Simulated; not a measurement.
## Te on Au(100): change of the work function

Wanted: Δφ(θ) for Te/Au(100), starting from the hollow site.

Calculated with an electronic-structure code; plane-wave DFT, PBE, built-in PAW, in the first sound run; inputs show where later runs differ.

## Step 1: Set-up

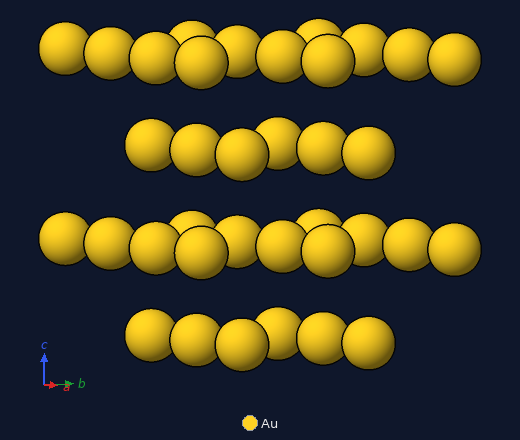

Start, viewed from the side, with the c axis up; gold yellow. 3×2×1 cells are drawn. Some periodic images of atoms are drawn too.

The cell holds 4 atoms: 4 Au. Cell: a = 2.885 Å, b = 2.885 Å, c = 24.120 Å, α = 90.0°, β = 90.0°, γ = 90.0°. Vacuum lies along c.

## Step 2: The clean slab

The bare slab comes first, as the zero from which every change is counted. The two lowest layers are held at bulk places and the upper ones relax. The dipole correction removes the false field that a one-sided slab makes across the periodic vacuum, so each face gets a flat vacuum level of its own.

input.yaml reads:

```yaml
crystal:
  lattice:
    - [2.8849956672, 0.0, 0.0]
    - [0.0, 2.8849956672, 0.0]
    - [0.0, 0.0, 24.12]
  atoms:
    - { symbol: Au, position: [0.5, 0.5, 0.3731343284] }
    - { symbol: Au, position: [0.0, 0.0, 0.4577114428] }
    - { symbol: Au, position: [0.5, 0.5, 0.5422885572] }
    - { symbol: Au, position: [0.0, 0.0, 0.6268656716] }
kpoints:
  mp_grid: { grid: [10, 10, 1] }
hamiltonian:
  xc: pbe
scf:
  occupations: { method: fermi_dirac, width: 0.1 }
  convergence: { dr2_threshold: 1.0e-08 }
efield:
  axis: 3
  dipole_correction: true
  ramp_position: 0.97
  ramp_width: 0.06
relax:
  f_tol: 0.02
  max_steps: 60
  constraints: [{ sites: [0, 1] }]
output:
  write_potential: true
  write_density: true
  volumetric_format: npy
```

Command:

```bash
dft run input.yaml --threads 4 --pin off --max-ram 12288MiB --backend cpu --events-out ev --progress --plain --runs-dir out
```

Numbers of over 12 decimals in the logs are rounded to 6 here.

The log of the run:

```text
Engine: dft, aarch64-unknown-linux-gnu
Pseudopotentials: kind: paw
Pseudopotential: Au, paw, valence charge 19, recommended cutoff 420 eV (normal), Au.paw
Functional definition: PBE
  parameter kappa = 0.804
  parameter beta = 0.066725
  exchange = pbe_x(kappa = kappa, mu = beta*pi^2/3)
  correlation = pbe_c(beta = beta)
Crystal: 4 atoms, lattice volume = 200.756 Å³
Basis set: ecut = 420 eV, 3901 PW (Γ), exchange–correlation on 40×40×324 points (8 copies of the dense FFT grid, shifted against one another)
Bands: 46, of which v1, the nominal top of the filled ones, is band 38 counted from 1 (37 counted from 0)
Symmetry: 8 space group operations
k-points: 21 of 100
Non-local potential: Au, projectors of the file, l = 0: 3, l = 1: 2, l = 2: 2, l = 3: 1
PAW form: soft (Blöchl's): semilocal exchange-correlation on the pseudo side does not see the compensation charge
PAW one-centre angular grid: Au, 590 points (default); XC on 64 Gauss nodes
Initial density: superposition of atomic densities (neutral atoms: chi_scale 0, normalization atom), corrected by the library's trained network
Initial wavefunctions: pseudopotential atomic-orbital guess
Functional: x = pbe(κ = 0.804, μ = 0.219515), c = pbe(β = 0.066725)
SCF iter   1: F=—  HF=-52596.391833 eV  |F-HF|=—  |Δ(HF+E_count)|=         —  Δρ=3.01e-3  dr2=2.11e-1  ethr=1.77e-3  p=0.000 e·Å  D=2.95e-13 V/Å  ΔV_dip=-0.00 eV  dr2_dipole=3.71e-8  V_vac-E_F(+/−)=4.70/4.70 eV  ⟨swp⟩=8.4  Hψ=4287  notcnv=0  defer=5
efield: sawtooth ramp at fractional position 0.9700 (set: `efield.ramp_position`, or a place that a band, a saddle search or an elastic batch's reference lends), width 0.0600; the density the first Hamiltonian is built on has a dipole p = 0.000 e·Å; the dipole correction subtracts the counter field D = 2.95e-13 V/Å, which shifts the + side's vacuum level by -0.00 eV against the − side's; the planar-averaged density in the ramp window peaks in size at 5.1e-6 e/Å³
preconditioner: auto → LDOS  [metal: Δε(μ)=0.207 eV  Ē_g=8.805 eV  σ=0.100 eV  W_gap=0.47  n_scr=44 (ndim 8)  ℏωp=17.4 eV  f_vac=0.605  D(μ)=1.37/eV (n_scr^D=8)  β→1.0]
SCF iter   2: F=—  HF=-52596.386546 eV  |F-HF|=—  |Δ(HF+E_count)|=   5.29e-3  Δρ=2.09e-3  dr2=3.57e-2  ethr=2.78e-4  p=-0.000 e·Å  D=-1.45e-5 V/Å  ΔV_dip=0.00 eV  dr2_dipole=5.88e-8  V_vac-E_F(+/−)=5.09/5.09 eV  ⟨swp⟩=2.2  Hψ=1577  notcnv=0  defer=32
SCF iter   3: F=—  HF=-52596.382408 eV  |F-HF|=—  |Δ(HF+E_count)|=   4.14e-3  Δρ=5.81e-4  dr2=1.22e-3  ethr=4.69e-5  p=-0.000 e·Å  D=-6.77e-6 V/Å  ΔV_dip=0.00 eV  dr2_dipole=5.94e-9  V_vac-E_F(+/−)=5.01/5.01 eV  ⟨swp⟩=2.0  Hψ=1391  notcnv=0  defer=32
SCF iter   4: F=—  HF=-52596.382339 eV  |F-HF|=—  |Δ(HF+E_count)|=   6.92e-5  Δρ=1.90e-4  dr2=1.25e-4  ethr=1.61e-6  p=-0.000 e·Å  D=-3.69e-6 V/Å  ΔV_dip=0.00 eV  dr2_dipole=1.11e-9  V_vac-E_F(+/−)=5.03/5.03 eV  ⟨swp⟩=3.0  Hψ=1942  notcnv=0  defer=32
SCF iter   5: F=—  HF=-52596.382329 eV  |F-HF|=—  |Δ(HF+E_count)|=   9.88e-6  Δρ=4.07e-5  dr2=4.53e-6  ethr=1.65e-7  p=-0.000 e·Å  D=-1.01e-6 V/Å  ΔV_dip=0.00 eV  dr2_dipole=3.23e-10  V_vac-E_F(+/−)=5.03/5.03 eV  ⟨swp⟩=2.1  Hψ=1444  notcnv=0  defer=32
SCF iter   6: F=—  HF=-52596.382319 eV  |F-HF|=—  |Δ(HF+E_count)|=   1.03e-5  Δρ=1.72e-5  dr2=8.50e-7  ethr=5.96e-9  p=-0.000 e·Å  D=-2.74e-7 V/Å  ΔV_dip=0.00 eV  dr2_dipole=7.27e-11  V_vac-E_F(+/−)=5.04/5.04 eV  ⟨swp⟩=3.2  Hψ=1970  notcnv=0  defer=30
SCF iter   7: F=—  HF=-52596.382319 eV  |F-HF|=—  |Δ(HF+E_count)|=   1.41e-7  Δρ=4.93e-6  dr2=3.68e-8  ethr=1.12e-9  p=-0.000 e·Å  D=-7.11e-9 V/Å  ΔV_dip=0.00 eV  dr2_dipole=9.13e-12  V_vac-E_F(+/−)=5.04/5.04 eV  ⟨swp⟩=2.0  Hψ=1396  notcnv=0  defer=30
SCF iter   8: F=-52596.382319 eV  HF=-52596.382319 eV  |F-HF|=1.82e-8  |Δ(HF+E_count)|=   6.31e-8  Δρ=1.29e-6  dr2=4.11e-9  ethr=1.32e-11  p=0.000 e·Å  D=6.15e-8 V/Å  ΔV_dip=-0.00 eV  dr2_dipole=1.74e-13  V_vac-E_F(+/−)=5.04/5.04 eV  ⟨swp⟩=10.1  Hψ=6765  notcnv=0
SCF 1 converged in 8 iterations: F = -52596.382319 eV  dr2 = 4.11e-9
  greatest PAW one-centre occupation: 1.000 electrons in one spin orbital (limit 2), on the Au atom at site 2 (counted from 0), in its partial waves of l = 0
relax step   1: F+E_penalty+E_count = -52596.38231929 eV  Δ(F+E_penalty+E_count) = +0.000e0 eV  max|allowed force component| = 3.398e-1 eV/Å  Δτ_max = 0.0000 Å  (8 SCF iters, accepted)
Initial density: handed on by an earlier stage of this run
Initial wavefunctions: those handed on with the density
iter 1 solved again at ethr=8.47e-5 eV; its pass at ethr=3.10e-3 eV (dr2=6.44e-2 eV) is discarded
SCF iter   1: F=—  HF=-52596.435965 eV  |F-HF|=—  |Δ(HF+E_count)|=         —  Δρ=5.45e-3  dr2=6.17e-2  ethr=8.47e-5  p=0.000 e·Å  D=2.48e-6 V/Å  ΔV_dip=-0.00 eV  dr2_dipole=3.62e-4  V_vac-E_F(+/−)=5.06/5.06 eV  ⟨swp⟩=1.9  Hψ=4163  notcnv=0  defer=29
efield: sawtooth ramp at fractional position 0.9700 (set: `efield.ramp_position`, or a place that a band, a saddle search or an elastic batch's reference lends), width 0.0600; the density the first Hamiltonian is built on has a dipole p = 0.000 e·Å; the dipole correction subtracts the counter field D = 2.48e-6 V/Å, which shifts the + side's vacuum level by -0.00 eV against the − side's; the planar-averaged density in the ramp window peaks in size at 7.0e-6 e/Å³
preconditioner: auto → LDOS  [metal: Δε(μ)=0.121 eV  Ē_g=8.793 eV  σ=0.100 eV  W_gap=0.29  n_scr=44 (ndim 8)  ℏωp=17.4 eV  f_vac=0.598  D(μ)=1.50/eV (n_scr^D=8)  β→1.0]
SCF iter   2: F=—  HF=-52596.437868 eV  |F-HF|=—  |Δ(HF+E_count)|=   1.90e-3  Δρ=3.97e-3  dr2=8.39e-2  ethr=8.12e-5  p=0.005 e·Å  D=4.64e-3 V/Å  ΔV_dip=-0.11 eV  dr2_dipole=1.00e-2  V_vac-E_F(+/−)=4.93/5.04 eV  ⟨swp⟩=2.1  Hψ=1696  notcnv=0  defer=29
SCF iter   3: F=—  HF=-52596.420283 eV  |F-HF|=—  |Δ(HF+E_count)|=   1.76e-2  Δρ=7.29e-4  dr2=2.04e-3  ethr=8.12e-5  p=-0.001 e·Å  D=-8.39e-4 V/Å  ΔV_dip=0.02 eV  dr2_dipole=3.80e-4  V_vac-E_F(+/−)=5.07/5.05 eV  ⟨swp⟩=2.0  Hψ=1587  notcnv=0  defer=29
SCF iter   4: F=—  HF=-52596.420175 eV  |F-HF|=—  |Δ(HF+E_count)|=   1.08e-4  Δρ=3.54e-4  dr2=5.55e-4  ethr=2.68e-6  p=-0.001 e·Å  D=-9.16e-4 V/Å  ΔV_dip=0.02 eV  dr2_dipole=7.86e-5  V_vac-E_F(+/−)=5.07/5.05 eV  ⟨swp⟩=2.4  Hψ=1633  notcnv=0  defer=29
SCF iter   5: F=—  HF=-52596.420064 eV  |F-HF|=—  |Δ(HF+E_count)|=   1.11e-4  Δρ=5.56e-5  dr2=1.68e-5  ethr=7.30e-7  p=-0.002 e·Å  D=-1.71e-3 V/Å  ΔV_dip=0.04 eV  dr2_dipole=2.58e-6  V_vac-E_F(+/−)=5.09/5.05 eV  ⟨swp⟩=2.0  Hψ=1445  notcnv=0  defer=29
SCF iter   6: F=—  HF=-52596.420032 eV  |F-HF|=—  |Δ(HF+E_count)|=   3.12e-5  Δρ=2.10e-5  dr2=1.29e-6  ethr=2.22e-8  p=-0.002 e·Å  D=-1.76e-3 V/Å  ΔV_dip=0.04 eV  dr2_dipole=3.39e-7  V_vac-E_F(+/−)=5.09/5.05 eV  ⟨swp⟩=3.1  Hψ=1714  notcnv=0  defer=29
SCF iter   7: F=—  HF=-52596.420033 eV  |F-HF|=—  |Δ(HF+E_count)|=   1.18e-6  Δρ=4.88e-6  dr2=3.69e-8  ethr=1.70e-9  p=-0.002 e·Å  D=-1.81e-3 V/Å  ΔV_dip=0.04 eV  dr2_dipole=2.46e-9  V_vac-E_F(+/−)=5.09/5.05 eV  ⟨swp⟩=2.0  Hψ=1400  notcnv=0  defer=32
SCF iter   8: F=-52596.420034 eV  HF=-52596.420034 eV  |F-HF|=9.87e-9  |Δ(HF+E_count)|=   8.70e-8  Δρ=1.41e-6  dr2=3.66e-9  ethr=1.32e-11  p=-0.002 e·Å  D=-1.82e-3 V/Å  ΔV_dip=0.04 eV  dr2_dipole=6.98e-11  V_vac-E_F(+/−)=5.09/5.05 eV  ⟨swp⟩=10.4  Hψ=6848  notcnv=0
SCF 2 converged in 8 iterations: F = -52596.420034 eV  dr2 = 3.66e-9
relax step   2: F+E_penalty+E_count = -52596.42003359 eV  Δ(F+E_penalty+E_count) = -3.771e-2 eV  max|allowed force component| = 3.102e-2 eV/Å  Δτ_max = 0.1954 Å  (8 SCF iters, accepted)
SCF iter   1: F=—  HF=-52596.420140 eV  |F-HF|=—  |Δ(HF+E_count)|=         —  Δρ=1.43e-4  dr2=6.86e-5  ethr=5.75e-7  p=-0.002 e·Å  D=-1.82e-3 V/Å  ΔV_dip=0.04 eV  dr2_dipole=9.22e-6  V_vac-E_F(+/−)=5.09/5.05 eV  ⟨swp⟩=3.0  Hψ=2210  notcnv=0  defer=30
efield: sawtooth ramp at fractional position 0.9700 (set: `efield.ramp_position`, or a place that a band, a saddle search or an elastic batch's reference lends), width 0.0600; the density the first Hamiltonian is built on has a dipole p = -0.002 e·Å; the dipole correction subtracts the counter field D = -1.82e-3 V/Å, which shifts the + side's vacuum level by +0.04 eV against the − side's; the planar-averaged density in the ramp window peaks in size at 6.2e-6 e/Å³
preconditioner: auto → LDOS  [metal: Δε(μ)=0.120 eV  Ē_g=8.793 eV  σ=0.100 eV  W_gap=0.29  n_scr=44 (ndim 8)  ℏωp=17.4 eV  f_vac=0.598  D(μ)=1.50/eV (n_scr^D=8)  β→1.0]
SCF iter   2: F=—  HF=-52596.420123 eV  |F-HF|=—  |Δ(HF+E_count)|=   1.72e-5  Δρ=9.97e-5  dr2=4.65e-5  ethr=9.03e-8  p=-0.002 e·Å  D=-1.98e-3 V/Å  ΔV_dip=0.05 eV  dr2_dipole=4.55e-6  V_vac-E_F(+/−)=5.09/5.05 eV  ⟨swp⟩=2.1  Hψ=1776  notcnv=0  defer=30
SCF iter   3: F=—  HF=-52596.420117 eV  |F-HF|=—  |Δ(HF+E_count)|=   6.23e-6  Δρ=2.15e-5  dr2=9.19e-7  ethr=6.12e-8  p=-0.002 e·Å  D=-1.88e-3 V/Å  ΔV_dip=0.05 eV  dr2_dipole=2.64e-9  V_vac-E_F(+/−)=5.09/5.05 eV  ⟨swp⟩=2.0  Hψ=1396  notcnv=0  defer=30
SCF iter   4: F=—  HF=-52596.420109 eV  |F-HF|=—  |Δ(HF+E_count)|=   7.56e-6  Δρ=5.58e-6  dr2=6.64e-8  ethr=1.21e-9  p=-0.002 e·Å  D=-1.89e-3 V/Å  ΔV_dip=0.05 eV  dr2_dipole=4.02e-10  V_vac-E_F(+/−)=5.09/5.05 eV  ⟨swp⟩=3.0  Hψ=1851  notcnv=0  defer=30
SCF iter   5: F=-52596.420109 eV  HF=-52596.420109 eV  |F-HF|=7.28e-12  |Δ(HF+E_count)|=   1.31e-8  Δρ=1.37e-6  dr2=6.29e-9  ethr=1.32e-11  p=-0.002 e·Å  D=-1.88e-3 V/Å  ΔV_dip=0.05 eV  dr2_dipole=5.85e-10  V_vac-E_F(+/−)=5.09/5.05 eV  ⟨swp⟩=10.0  Hψ=6687  notcnv=0
SCF 3 converged in 5 iterations: F = -52596.420109 eV  dr2 = 6.29e-9
relax step   3: F+E_penalty+E_count = -52596.42010929 eV  Δ(F+E_penalty+E_count) = -7.570e-5 eV  max|allowed force component| = 4.180e-3 eV/Å  Δτ_max = 0.0054 Å  (5 SCF iters, accepted)
NSCF: frozen V_eff on 21 k-points
the band table was solved once a step of the walk had ended and its energy, with any forces and stress, was formed, with the checks that follow a solve (5338 applications of the Hamiltonian). They found nothing against the state; the energy, forces and stress were not computed again (output.eigenvalues in the input reference)
WARN: The output density's exchange-correlation potential varies sharply where the density is thin. Do not read a vacuum level from v_tot or v_xc, or from such a field of the output density. On a cell that repeats whose density bears no net charge and no dipole along the vacuum's axis use v_es (v_loc + v_h of the components); under efield.dipole_correction with no amplitude use v_es + v_field, which holds any externa [...]
SCF converged after 5 iterations
Free energy (F): -52596.420109 eV
Harris-Foulkes:  -52596.420109 eV  (|F-HF|=7.28e-12)
Internal energy: -52596.372692 eV  (E = F + TS)
E sigma→0 (E₀):  -52596.396400 eV
Entropy (-TS):   -0.047418 eV (-11.854 meV/atom)
Fermi energy:    3.627991 eV
Dipole field:    D = -0.001852 V/Å  (p = -0.002054 e·Å, saw-weighted, corrected)
Work function:   Φ+ = 5.0905 eV   Φ− = 5.0459 eV
Levels:          The Fermi level and band energies are counted from a zero that moves with the ramp; work functions are not
--- Per-component energies (eV) ---
  E_band       = -2092.574933
  E_kinetic    = 2416.931505
  E_local      = -116227.909953  (includes V_loc(G=0)·N_el)
  E_nonlocal   = 297.917602
  E_hartree    = 56982.722230
  E_xc         = -909.295827
  E_vxc        = -1097.002378  (∫ρ·V_xc dr)
  E_paw        = -38827.751313  (= ΣΔE_a)
  E_vpaw       = -1447.957865  (= ΣTr[D̂ρ^β])
  E_aug_tail   = 0.005771  (compensation charges beyond the density's cutoff)
  E_efield     = 0.000002  (sawtooth field / dipole correction)
  E_vefield    = 0.010616  (∫n·V_field dr)
  E_ewald      = 43671.007291
  E_smearing   = -0.047418  (= −TS)
  E_closure    = -0.000000  (closes the sum)
  Σ components = -52596.420109   (vs F -52596.420109, Δ=0.00e0)
--- Forces (eV/Å), atoms counted from 1 ---
  atom   1  Au    -0.00000000     0.00000000    -0.33440998
  atom   2  Au     0.00000000     0.00000000     0.33592109
  atom   3  Au    -0.00000000    -0.00000000    -0.00418005
  atom   4  Au     0.00000000     0.00000000     0.00270843
  max |Σ_I F_I| component: 3.95e-5 eV/Å
--- Band table (eV; the first three rows and the last of 21) ---
  k-point 0: bands = [... 34 lower, 1.2703, 1.6682, 1.7591, 1.8259, 1.8259, 3.0709, 4.8215, 8.4417, ... 4 higher]
  k-point 1: bands = [... 34 lower, 1.4471, 1.5201, 1.6488, 1.6665, 1.8696, 3.4763, 5.3920, 8.5893, ... 4 higher]
  k-point 2: bands = [... 34 lower, 1.2997, 1.3405, 1.6430, 1.8266, 2.0000, 4.3013, 6.6246, 8.9317, ... 4 higher]
  k-point 20: bands = [... 34 lower, 2.4603, 2.5465, 5.9560, 5.9560, 8.1511, 8.1511, 8.8238, 8.8336, ... 4 higher]
--- Relaxed structure (3 steps of the walk, 3 accepted, 0 SCFs on fresh bases) ---
  F+E_penalty+E_count = -52596.42010929 eV   max|allowed force component| = 4.180e-3 eV/Å
  atoms:
    - { symbol: Au, position: [0.5, 0.5, 0.373134] }
    - { symbol: Au, position: [0.0, 0.0, 0.457711] }
    - { symbol: Au, position: [0.5, 0.5, 0.546806] }
    - { symbol: Au, position: [1.2975456701632398e-17, 0, 0.634854] }
```

Elapsed: 14 s, on 4 threads of Arm Neoverse V1, shared host; peak memory 0.54 GiB.

Relaxation path:

```tsv
step	energy less that of the first step (eV)	largest force component (eV/Å)
1	0.0000	0.3398
2	-0.0377	0.0310
3	-0.0378	0.0042
```

Forces are held to the 8 operations that the run works with; a distortion that breaks them can't arise in this run.

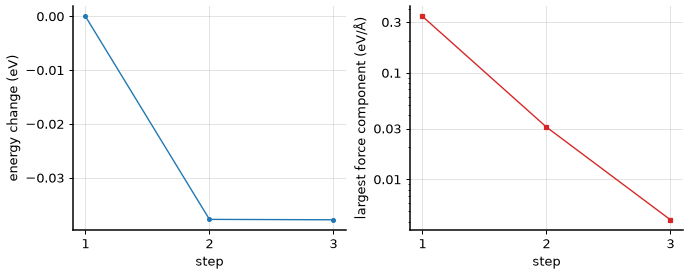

Energy and largest force along the relaxation.

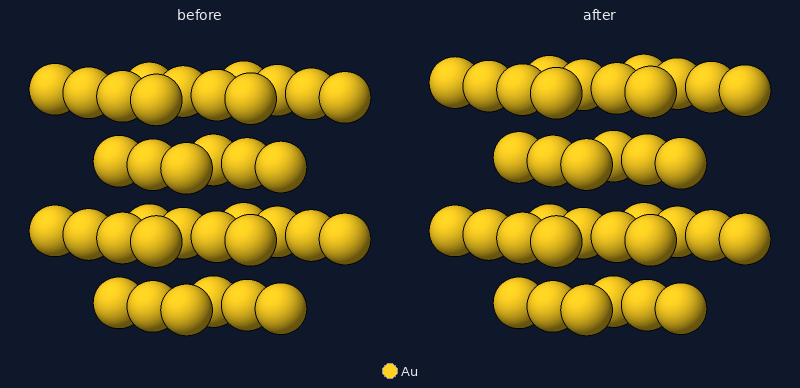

Before and after, at one scale.

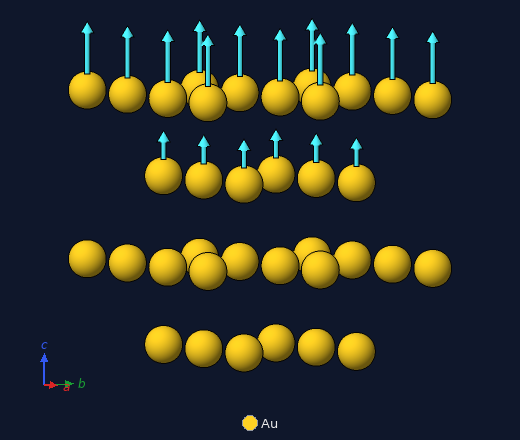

Displacements in the relaxation, exaggerated; the longest in the cell stands for 0.19 Å. 3×2×1 cells are drawn. Some periodic images of atoms are drawn too.

The atoms that moved most (Å):

```tsv
atom	dx	dy	dz	length
Au4	0.000	0.000	0.193	0.193
Au3	0.000	0.000	0.109	0.109
```

Final coordinates:

```xyz
4
Lattice="2.8850 0.0000 0.0000 0.0000 2.8850 0.0000 0.0000 0.0000 24.1200" Properties=species:S:1:pos:R:3
Au    1.4425    1.4425    9.0000
Au    0.0000    0.0000   11.0400
Au    1.4425    1.4425   13.1890
Au    0.0000    0.0000   15.3127
```

Numbers from this step:

```yaml
energy_at_zero_smearing: -52596.3964 eV
work_function_upper_face: 5.091 eV
work_function_lower_face: 5.046 eV
dipole_along_the_normal: -0.002054 e·Å
step_between_the_vacuum_levels: 0.04467 eV
```

Running mean over 2.04 Å of the planar mean; the ramp of the sawtooth is left out. Table of electron's electrostatic potential energy less the Fermi level by z:

```tsv
z (Å)	electron's electrostatic potential energy less the Fermi level (eV)
3	5.05
4	5.05
5	5.04
6	5.00
7	4.39
8	-2.01
9	-8.01
10	-8.56
11	-8.60
12	-7.75
13	-8.38
14	-7.86
15	-7.95
16	-4.69
17	3.41
18	5.00
19	5.08
20	5.09
21	5.09
```

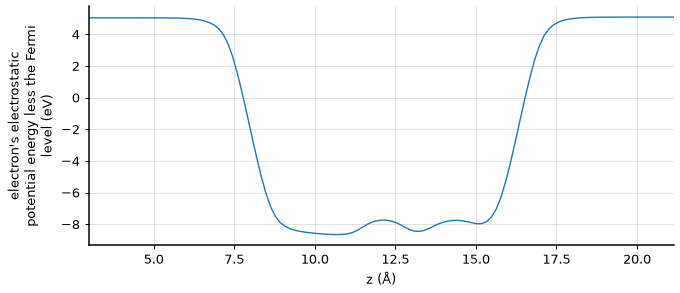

Electron's electrostatic potential energy less the Fermi level against z.

The relaxation took 3 steps and lowered the energy by 0.038 eV; the largest force on the free atoms ends at 0.0042 eV/Å.

The work function of the upper face is 5.09 eV.

(Continued in part 2 of 5.)

[Logs are printed without paths, hosts, clocks, repeated set-up lines and the standing remarks that a program may print on its own settings, such as how far it seeks lower states.]

[Hosts, paths, dates, database ids (printed as entryN), source tags and the programs' standing remarks are cut or masked in the printed files.]

[Maps of the electrostatic potential energy from the program leave out the sawtooth potential of an applied field or a dipole correction, so their vacuum need not be flat; planar profiles and work functions include it.]
